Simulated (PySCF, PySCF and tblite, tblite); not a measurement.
# C₆H₉FO: telling isomers apart by computed NMR, part 2 of 4

PySCF and tblite. Atoms count from 0.

## 8. Couplings, isomer B, conformer 1: B3LYP/pcJ-1+6-31G*

The job: settings as JSON, then the geometry in Å.

```
{"job": {"xc": "B3LYP", "basis": {"default": "6-31G*", "H": "pcJ-1", "F": "pcJ-1"}, "nuclei": ["H", "F", "P", "Si", "B"], "kind": "j"}, "charge": 0, "multiplicity": 1}
O      2.141725     1.053709    -0.136075
C      1.169627     0.051164    -0.080729
C      0.003012     0.301793    -1.058076
C     -0.854304    -0.942254    -0.830419
C     -0.813625    -0.978437     0.712938
F     -0.221003    -2.134195     1.179122
C      0.053269     0.249501     0.977367
C     -0.557043     1.266637     0.000603
H      2.720827     0.967224     0.628526
H      1.629683    -0.944599    -0.110586
H      0.189322     0.613714    -2.079333
H     -1.865411    -0.829676    -1.217079
H     -0.410633    -1.845212    -1.247615
H     -1.796775    -0.936042     1.191380
H      0.274331     0.490097     2.013205
H     -0.035146     2.218138     0.013775
H     -1.634856     1.410467     0.033087
```

The program printed:

```text
coarse grid: 14272 points
cycle   1  E = -409.0024977445  dE =  1.287e+00  |g| = 8.155e-01  |ddm| = 3.580e+00
cycle   2  E = -408.8850202853  dE =  1.175e-01  |g| = 1.171e+00  |ddm| = 1.668e+00
cycle   3  E = -409.1259122281  dE = -2.409e-01  |g| = 8.998e-02  |ddm| = 1.086e+00
cycle   4  E = -409.1271677485  dE = -1.256e-03  |g| = 5.121e-02  |ddm| = 1.387e-01
cycle   5  E = -409.1277770540  dE = -6.093e-04  |g| = 6.481e-03  |ddm| = 5.991e-02
cycle   6  E = -409.1277838349  dE = -6.781e-06  |g| = 3.331e-03  |ddm| = 9.649e-03
cycle   7  E = -409.1277859014  dE = -2.067e-06  |g| = 4.200e-04  |ddm| = 3.075e-03
final grid: 138408 points
cycle   8  E = -409.0816949616  dE = -8.646e-05  |g| = 7.655e-03  |ddm| = 3.640e-02
cycle   9  E = -409.0816801032  dE =  1.486e-05  |g| = 1.149e-02  |ddm| = 1.834e-02
cycle  10  E = -409.0817084574  dE = -2.835e-05  |g| = 9.347e-04  |ddm| = 1.125e-02
cycle  11  E = -409.0817085799  dE = -1.225e-07  |g| = 3.606e-04  |ddm| = 9.395e-04
cycle  12  E = -409.0817086011  dE = -2.123e-08  |g| = 5.243e-05  |ddm| = 3.114e-04
cycle  13  E = -409.0817086016  dE = -4.754e-10  |g| = 2.470e-05  |ddm| = 7.527e-05
converged SCF energy = -409.0817086016

Indirect spin-spin couplings (Hz)
  i      j    bonds     total        FC       PSO       DSO        SD
  5 F    9 H    4      1.634     1.196    -0.700     1.445    -0.306
  5 F   10 H    4      0.605     0.935     1.229    -1.470    -0.090
  5 F   11 H    3     15.368    15.762     1.157    -1.374    -0.176
  5 F   12 H    3     31.730    31.123     0.542     0.699    -0.634
  5 F   13 H    2     65.113    61.580     7.932    -0.741    -3.659
  5 F   14 H    3      1.954     0.324     1.812    -0.210     0.027
  5 F   15 H    4      2.879     3.296     1.034    -1.567     0.117
  5 F   16 H    4     -2.671    -1.671     0.168    -1.250     0.082
  8 H    9 H    3      0.801     0.917     0.419    -0.535         -
  8 H   10 H    4     -1.549    -0.760     1.728    -2.516         -
  8 H   11 H    5      0.599     1.146     1.288    -1.834         -
  8 H   12 H    5     -0.345     0.066     0.937    -1.348         -
  8 H   13 H    5     -0.509    -0.086     0.996    -1.419         -
  8 H   14 H    4      0.439     0.203    -0.576     0.812         -
  8 H   15 H    5     -0.290     0.072     0.636    -0.998         -
  8 H   16 H    5     -0.728    -0.104     1.362    -1.986         -
  9 H   10 H    3     -0.433    -0.089     0.790    -1.134         -
  9 H   11 H    4     -0.731    -0.220     1.160    -1.671         -
  9 H   12 H    4      0.336    -0.229    -1.288     1.853         -
  9 H   13 H    4     -1.033    -0.469     1.307    -1.871         -
  9 H   14 H    3     -0.642    -0.315     0.744    -1.071         -
  9 H   15 H    4     -1.274    -0.508     1.398    -2.163         -
  9 H   16 H    4      5.873     6.575     1.537    -2.239         -
 10 H   11 H    3      1.825     1.985     0.390    -0.550         -
 10 H   12 H    3      1.433     1.583     0.351    -0.500         -
 10 H   13 H    4      0.195     0.782     1.308    -1.894         -
 10 H   14 H    4      5.940     6.657     1.651    -2.367         -
 10 H   15 H    3      3.728     3.796     0.297    -0.365         -
 10 H   16 H    3     -0.412    -0.011     0.891    -1.291         -
 11 H   12 H    2    -13.279   -12.967     1.667    -1.979         -
 11 H   13 H    3      8.905     8.692    -0.407     0.620         -
 11 H   14 H    4     -0.654    -0.054     1.324    -1.923         -
 11 H   16 H    4      0.205    -0.202    -0.940     1.346         -
 12 H   13 H    3      1.171     1.795     1.268    -1.892         -
 12 H   14 H    4     -0.424     0.185     1.389    -1.999         -
 12 H   15 H    4      3.045     3.653     1.433    -2.042         -
 12 H   16 H    4     -0.449     0.103     1.198    -1.750         -
 13 H   14 H    3      2.179     2.293     0.217    -0.331         -
 13 H   15 H    4     -0.739    -0.270     1.021    -1.490         -
 13 H   16 H    4      0.236    -0.181    -0.941     1.358         -
 14 H   15 H    3      3.558     3.630     0.286    -0.358         -
 14 H   16 H    3     -0.369     0.011     0.838    -1.218         -
 15 H   16 H    2     -7.966    -7.595     1.801    -2.173         -
```

It took 31 s on 1 thread of AMD EPYC 7B13, shared host.

Key values: HOMO -7.16 eV, LUMO 1.10 eV; dipole 0.97 D.

## 9. Boltzmann average, isomer B: properties at PBE0/pcSseg-1

The job: settings as JSON, then the geometry in Å.

```
{"job": {"study": "conf", "smiles": "O[C@@H]1[C@@H]2C[C@H]1[C@H](F)C2", "search": {"seed": 477, "n_embed": 60, "ff_keep": 14, "window": 2.5, "nmax": 2, "temps": [250, 298.15, 350], "t_ref": 298.15, "order": 0.002}, "level": {"nmr": {"xc": "PBE0", "basis": "pcSseg-1"}, "j": {"xc": "B3LYP", "basis": {"default": "6-31G*", "H": "pcJ-1", "F": "pcJ-1"}, "nuclei": ["H", "F", "P", "Si", "B"]}}, "kind": "conf"}, "charge": 0, "multiplicity": 1}
O      2.141725     1.053709    -0.136075
C      1.169627     0.051164    -0.080729
C      0.003012     0.301793    -1.058076
C     -0.854304    -0.942254    -0.830419
C     -0.813625    -0.978437     0.712938
F     -0.221003    -2.134195     1.179122
C      0.053269     0.249501     0.977367
C     -0.557043     1.266637     0.000603
H      2.720827     0.967224     0.628526
H      1.629683    -0.944599    -0.110586
H      0.189322     0.613714    -2.079333
H     -1.865411    -0.829676    -1.217079
H     -0.410633    -1.845212    -1.247615
H     -1.796775    -0.936042     1.191380
H      0.274331     0.490097     2.013205
H     -0.035146     2.218138     0.013775
H     -1.634856     1.410467     0.033087
```

The program printed:

```text
conformer  sym    E(xTB)   E(DFT)   G(298.15 K)  weight  dipole/D
    1     C1      0.000    0.000    0.000   1.0000    0.924

mean shielding (ppm) by class
class atoms           250 K   298.15 K      350 K
  0 O  0            299.041    299.041    299.041
  1 C  1             104.12     104.12     104.12
  2 C  2             142.15     142.15     142.15
  3 C  3             148.77     148.77     148.77
  4 C  4             91.221     91.221     91.221
  5 F  5            379.188    379.188    379.188
  6 C  6            133.132    133.132    133.132
  7 C  7            151.332    151.332    151.332
  8 H  8             31.018     31.018     31.018
  9 H  9             27.134     27.134     27.134
 10 H  10            29.425     29.425     29.425
 11 H  11            29.651     29.651     29.651
 12 H  12            29.889     29.889     29.889
 13 H  13            26.412     26.412     26.412
 14 H  14            29.436     29.436     29.436
 15 H  15            28.739     28.739     28.739
 16 H  16            30.698     30.698     30.698
```

Hardware: 1 thread of AMD EPYC 7B13, shared host.

The search (ETKDG and KDG, MMFF94s, GFN2-xTB) embedded 60 structures, kept 1 distinct ones after the force field and 1 after xTB; 1 was carried on (window 2.5 kcal/mol at the search's own energies). Energies: PBE0/pcSseg-1 with D3(BJ).

Conformer by conformer (298 K):

```csv
no.,group,mirror pair,ΔE xTB,ΔE DFT,ΔG,weight (%),μ (D),H8–O0–C1–C2 (°),"A, B, C (GHz)"
1,C1,no,0.00,0.00,0.00,100.0,0.92,166,"3.51, 1.87, 1.62"
```

Energies in kcal/mol. ΔG holds xTB vibrations and rotation, symmetry numbers and mirror pairs.

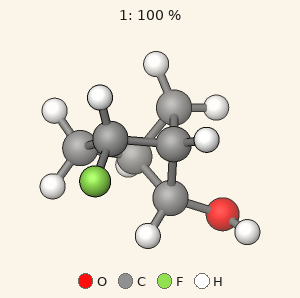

The one conformer.

Shifts against references run at the same level (17O H2O 336.1, 13C TMS 186.9, 1H TMS 31.72, 19F CFCl3 170.9 ppm of shielding), by class of atoms, at 298 K:

```csv
atoms,environment,average
C4,sp3 CH bonded to F,95.7
C1,sp3 CH bonded to O,82.8
C6,sp3 CH in a ring,53.8
C2,sp3 CH in a ring,44.8
C3,sp3 CH2 in a ring,38.2
C7,sp3 CH2 in a ring,35.6
H13,hydrogen on an sp3 CH bonded to F,5.30
H9,hydrogen on an sp3 CH bonded to O,4.58
H15,hydrogen on an sp3 CH2 in a ring,2.98
H10,hydrogen on an sp3 CH in a ring,2.29
H14,hydrogen on an sp3 CH in a ring,2.28
H11,hydrogen on an sp3 CH2 in a ring,2.07
H12,hydrogen on an sp3 CH2 in a ring,1.83
H16,hydrogen on an sp3 CH2 in a ring,1.02
H8,hydrogen on an alcohol oxygen,0.70
O0,alcohol oxygen,37.0
F5,fluorine on an sp3 carbon,-208.2
```

Couplings (Hz, B3LYP/pcJ-1+6-31G*; one pair named for each class, the eight largest averages at most for each number of bonds), from conformers that hold 100 % of the weight:

```csv
pair,bonds,average
F5–H13,2,65.1
H11–H12,2,-13.3
H15–H16,2,-8.0
F5–H12,3,31.7
F5–H11,3,15.4
H11–H13,3,8.9
H10–H15,3,3.7
H14–H15,3,3.6
H13–H14,3,2.2
F5–H14,3,1.9
H10–H11,3,1.8
H10–H14,4,5.9
H9–H16,4,5.9
H12–H15,4,3.0
F5–H15,4,2.9
F5–H16,4,-2.7
F5–H9,4,1.6
H8–H10,4,-1.6
H9–H15,4,-1.3
```

Effective distances for nuclear Overhauser effects, ⟨r⁻⁶⟩^(−1/6) as a mean over all pairs of two classes, so longer than the nearest pair where a class holds remote atoms (Å): H11···H12 1.77; H15···H16 1.79; H8···H9 2.32; H11···H13 2.41; H9···H12 2.50; H11···H16 2.58; H13···H16 2.62; H10···H11 2.65.

## 10. GFN2-xTB relaxation, isomer C, conformer 1

The job: settings as JSON, then the geometry in Å.

```
{"job": {"xc": "GFN2-xTB", "basis": "xTB", "kind": "relax"}, "charge": 0, "multiplicity": 1}
O      0.996000     1.473600    -1.730100
C      0.030900     0.652000    -1.043700
C     -0.187900     0.945800     0.487700
C     -1.257200    -0.060000     0.903400
C     -0.686800    -1.307800     0.227600
F     -0.303500    -2.225100     1.135100
C      0.552200    -0.692300    -0.430200
C      1.167700     0.215700     0.693200
H      1.178200     1.005400    -2.560300
H     -0.882000     0.565100    -1.630600
H     -0.285700     1.983000     0.809000
H     -1.315700    -0.185500     2.000100
H     -2.248200     0.201200     0.531000
H     -1.372300    -1.769200    -0.492800
H      1.218500    -1.312600    -1.011300
H      2.061700     0.771800     0.432100
H      1.327000    -0.249300     1.670000
```

The program printed:

```text
step      E/eV     max force
  0    -713.12925    1.662
  1    -713.26733    0.961
  2    -713.32448    0.480
  3    -713.34843    0.334
  4    -713.36296    0.234
  5    -713.37030    0.170
  6    -713.37445    0.144
  7    -713.37815    0.141
  8    -713.38109    0.127
  9    -713.38268    0.104
 10    -713.38345    0.079
 11    -713.38410    0.065
 12    -713.38490    0.074
 13    -713.38569    0.072
 14    -713.38626    0.053
 15    -713.38658    0.041
 16    -713.38676    0.030
 17    -713.38676    0.030
 18    -713.38682    0.027
 19    -713.38692    0.019
 20    -713.38696    0.019
 21    -713.38703    0.018
 22    -713.38706    0.014
 23    -713.38709    0.013
 24    -713.38712    0.013
 25    -713.38715    0.014
 26    -713.38718    0.016
 27    -713.38721    0.015
 28    -713.38725    0.016
 29    -713.38729    0.016
 30    -713.38733    0.014
 31    -713.38735    0.011
 32    -713.38737    0.009
 33    -713.38738    0.008
 34    -713.38739    0.006
 35    -713.38740    0.005
 36    -713.38740    0.004
```

Hardware: 1 thread of AMD EPYC 7B13, shared host.

Gain 0.258 eV; displacement 0.06 Å root mean square.

## 11. Shieldings, isomer C, conformer 1: PBE0/pcSseg-1

The job: settings as JSON, then the geometry in Å.

```
{"job": {"xc": "PBE0", "basis": "pcSseg-1", "kind": "nmr", "pop": false}, "charge": 0, "multiplicity": 1}
O      0.909824     1.457392    -1.687031
C      0.006913     0.621510    -1.027029
C     -0.160459     0.983179     0.462817
C     -1.223700    -0.025729     0.895090
C     -0.650718    -1.283526     0.206655
F     -0.337689    -2.266911     1.119517
C      0.597695    -0.681112    -0.432819
C      1.139196     0.198644     0.706255
H      1.188206     1.036239    -2.507328
H     -0.918198     0.509005    -1.611703
H     -0.278138     2.014397     0.775315
H     -1.253457    -0.159694     1.975038
H     -2.221155     0.225953     0.538150
H     -1.333060    -1.751422    -0.510924
H      1.234680    -1.348350    -1.006412
H      2.024240     0.756537     0.418274
H      1.268822    -0.274082     1.676227
```

The program printed:

```text
coarse grid: 14272 points
cycle   1  E = -408.4142207101  dE =  1.351e+00  |g| = 7.478e-01  |ddm| = 3.665e+00
cycle   2  E = -408.3357069014  dE =  7.851e-02  |g| = 1.031e+00  |ddm| = 1.583e+00
cycle   3  E = -408.5148553781  dE = -1.791e-01  |g| = 7.861e-02  |ddm| = 1.045e+00
cycle   4  E = -408.5157797202  dE = -9.243e-04  |g| = 4.295e-02  |ddm| = 1.129e-01
cycle   5  E = -408.5161943564  dE = -4.146e-04  |g| = 6.350e-03  |ddm| = 5.033e-02
cycle   6  E = -408.5162015349  dE = -7.179e-06  |g| = 2.358e-03  |ddm| = 8.222e-03
final grid: 138408 points
cycle   7  E = -408.5828468482  dE = -5.416e-05  |g| = 1.152e-02  |ddm| = 6.327e-02
cycle   8  E = -408.5828146041  dE =  3.224e-05  |g| = 1.731e-02  |ddm| = 3.001e-02
cycle   9  E = -408.5828758488  dE = -6.124e-05  |g| = 9.508e-04  |ddm| = 1.761e-02
cycle  10  E = -408.5828760027  dE = -1.538e-07  |g| = 3.722e-04  |ddm| = 1.225e-03
cycle  11  E = -408.5828760274  dE = -2.472e-08  |g| = 5.168e-05  |ddm| = 3.418e-04
cycle  12  E = -408.5828760279  dE = -5.070e-10  |g| = 1.634e-05  |ddm| = 5.969e-05
converged SCF energy = -408.5828760279

GIAO shielding tensors (ppm)
atom      isotropic    diamagn.    paramagn.     s11        s22        s33       span
  0 O      293.733     385.176     -91.443    257.711    272.209    351.278     93.567
  1 C      104.165     245.948    -141.783     88.088     89.792    134.616     46.528
  2 C      141.764     246.350    -104.587    126.039    140.564    158.688     32.649
  3 C      148.551     248.485     -99.934    134.976    148.302    162.374     27.398
  4 C       93.022     243.521    -150.500     57.488     74.515    147.062     89.574
  5 F      377.076     471.892     -94.816    343.874    361.772    425.583     81.708
  6 C      132.744     248.316    -115.572    111.062    137.772    149.399     38.337
  7 C      153.716     249.263     -95.547    136.355    156.998    167.796     31.441
  8 H       31.122      31.091       0.031     21.913     27.383     44.071     22.158
  9 H       27.917      31.299      -3.382     21.799     29.852     32.099     10.300
 10 H       29.381      30.763      -1.382     24.765     26.729     36.647     11.882
 11 H       29.911      29.133       0.778     26.361     27.148     36.226      9.865
 12 H       29.717      29.441       0.276     26.059     27.112     35.982      9.923
 13 H       26.588      29.602      -3.014     22.661     27.275     29.829      7.168
 14 H       29.411      31.834      -2.423     25.547     27.246     35.439      9.893
 15 H       28.779      30.602      -1.823     24.096     28.532     33.709      9.612
 16 H       30.013      30.424      -0.411     25.393     28.199     36.448     11.055
```

Run time: 20 s. Hardware: 1 thread of AMD EPYC 7B13, shared host.

This run: HOMO -7.83 eV, LUMO 1.19 eV; dipole 1.77 D.

## 12. Couplings, isomer C, conformer 1: B3LYP/pcJ-1+6-31G*

The job, as its differences from that of step 11:

```diff
@@ -1,2 +1,2 @@
-{"job": {"xc": "PBE0", "basis": "pcSseg-1", "kind": "nmr", "pop": false}, "charge": 0, "multiplicity": 1}
+{"job": {"xc": "B3LYP", "basis": {"default": "6-31G*", "H": "pcJ-1", "F": "pcJ-1"}, "nuclei": ["H", "F", "P", "Si", "B"], "kind": "j"}, "charge": 0, "multiplicity": 1}
 O      0.909824     1.457392    -1.687031
```

The program printed:

```text
coarse grid: 14272 points
cycle   1  E = -409.0002704114  dE =  1.292e+00  |g| = 8.201e-01  |ddm| = 3.578e+00
cycle   2  E = -408.8767184256  dE =  1.236e-01  |g| = 1.188e+00  |ddm| = 1.683e+00
cycle   3  E = -409.1255507488  dE = -2.488e-01  |g| = 9.082e-02  |ddm| = 1.094e+00
cycle   4  E = -409.1268351388  dE = -1.284e-03  |g| = 5.126e-02  |ddm| = 1.409e-01
cycle   5  E = -409.1274423464  dE = -6.072e-04  |g| = 7.282e-03  |ddm| = 6.077e-02
cycle   6  E = -409.1274516117  dE = -9.265e-06  |g| = 3.053e-03  |ddm| = 1.009e-02
final grid: 138408 points
cycle   7  E = -409.0813052861  dE = -8.306e-05  |g| = 1.046e-02  |ddm| = 4.422e-02
cycle   8  E = -409.0812787443  dE =  2.654e-05  |g| = 1.581e-02  |ddm| = 2.410e-02
cycle   9  E = -409.0813281043  dE = -4.936e-05  |g| = 9.484e-04  |ddm| = 1.469e-02
cycle  10  E = -409.0813282336  dE = -1.293e-07  |g| = 4.232e-04  |ddm| = 1.118e-03
cycle  11  E = -409.0813282654  dE = -3.179e-08  |g| = 5.632e-05  |ddm| = 3.667e-04
cycle  12  E = -409.0813282659  dE = -5.608e-10  |g| = 2.613e-05  |ddm| = 6.910e-05
converged SCF energy = -409.0813282659

Indirect spin-spin couplings (Hz)
  i      j    bonds     total        FC       PSO       DSO        SD
  5 F    8 H    5      0.289     0.697     0.500    -1.043     0.135
  5 F    9 H    4     -3.180    -2.121     0.016    -1.155     0.079
  5 F   10 H    4      1.046     1.311     1.281    -1.476    -0.070
  5 F   11 H    3     34.067    33.336     0.700     0.677    -0.645
  5 F   12 H    3     13.602    13.875     1.260    -1.358    -0.175
  5 F   13 H    2     65.026    61.427     7.944    -0.744    -3.601
  5 F   14 H    3      2.366     0.843     1.743    -0.222     0.002
  5 F   15 H    4      2.295     2.759     0.936    -1.234    -0.166
  5 F   16 H    4      1.850     1.454    -0.498     1.166    -0.273
  8 H    9 H    3      0.209     0.407     0.614    -0.813         -
  8 H   10 H    4     -1.595    -0.802     1.743    -2.535         -
  8 H   11 H    5      0.439     0.981     1.274    -1.815         -
  8 H   12 H    5     -0.410     0.014     0.965    -1.389         -
  8 H   13 H    5     -0.157     0.016     0.388    -0.561         -
  8 H   14 H    4      0.409     0.131    -0.638     0.916         -
  8 H   15 H    5     -0.246     0.066     0.522    -0.834         -
  8 H   16 H    5     -0.695    -0.089     1.312    -1.918         -
  9 H   10 H    3     -0.472    -0.114     0.830    -1.188         -
  9 H   11 H    4     -0.624    -0.123     1.156    -1.658         -
  9 H   12 H    4      0.327    -0.189    -1.103     1.618         -
  9 H   13 H    4      0.422    -0.136    -1.147     1.705         -
  9 H   14 H    3     -0.640    -0.306     0.798    -1.131         -
  9 H   15 H    4     -1.300    -0.529     1.425    -2.197         -
  9 H   16 H    4      5.846     6.543     1.539    -2.236         -
 10 H   11 H    3      1.771     1.940     0.375    -0.544         -
 10 H   12 H    3      1.522     1.662     0.367    -0.507         -
 10 H   13 H    4     -0.196     0.385     1.300    -1.881         -
 10 H   14 H    4      6.067     6.785     1.650    -2.367         -
 10 H   15 H    3      3.533     3.599     0.291    -0.357         -
 10 H   16 H    3     -0.381     0.013     0.854    -1.249         -
 11 H   12 H    2    -13.272   -12.959     1.666    -1.980         -
 11 H   13 H    3      1.227     1.862     1.280    -1.915         -
 11 H   16 H    4      0.190    -0.269    -1.122     1.581         -
 12 H   13 H    3      8.184     7.965    -0.435     0.654         -
 12 H   14 H    4     -0.956    -0.354     1.330    -1.932         -
 12 H   15 H    4      1.917     2.527     1.445    -2.056         -
 12 H   16 H    4     -0.640    -0.082     1.204    -1.763         -
 13 H   14 H    3      1.927     2.030     0.216    -0.319         -
 13 H   15 H    4      0.709     1.338     1.436    -2.065         -
 13 H   16 H    4     -1.054    -0.436     1.338    -1.956         -
 14 H   15 H    3      3.038     3.106     0.273    -0.341         -
 14 H   16 H    3     -0.385    -0.011     0.777    -1.151         -
 15 H   16 H    2     -7.873    -7.508     1.724    -2.089         -
```

Wall time 30 s (1 thread of AMD EPYC 7B13, shared host).

Key values: HOMO -7.32 eV, LUMO 0.98 eV; dipole 1.84 D.

(Continued in part 3 of 4.)
